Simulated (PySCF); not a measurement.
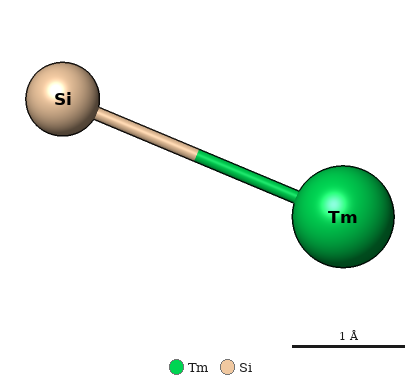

A diatomic species, drawn at its r2SCAN/x2c-SVPall (UKS) bond length. State: neutral, quartet. Singly occupied orbitals: π↑↑ δ↑. Program: PySCF 2.14.0; spin-free X2C-1e, Gaussian nucleus.

Give the equilibrium distance, the harmonic wavenumber and the dissociation energy to ground-configuration atoms with MP2/x2c-SVPall (ROHF); r2SCAN/x2c-SVPall (UKS); wB97X/x2c-SVPall (UKS).

The species is TmSi.

```
                  level  r_e (Å)  ω_e (cm⁻¹)  D_e (eV)
  MP2/x2c-SVPall (ROHF)    2.780         230      1.05
r2SCAN/x2c-SVPall (UKS)    2.737         244      1.86
 wB97X/x2c-SVPall (UKS)    2.821         215      1.04
```

The determinant isn't a pure spin state (⟨S²⟩ up to 4.13).
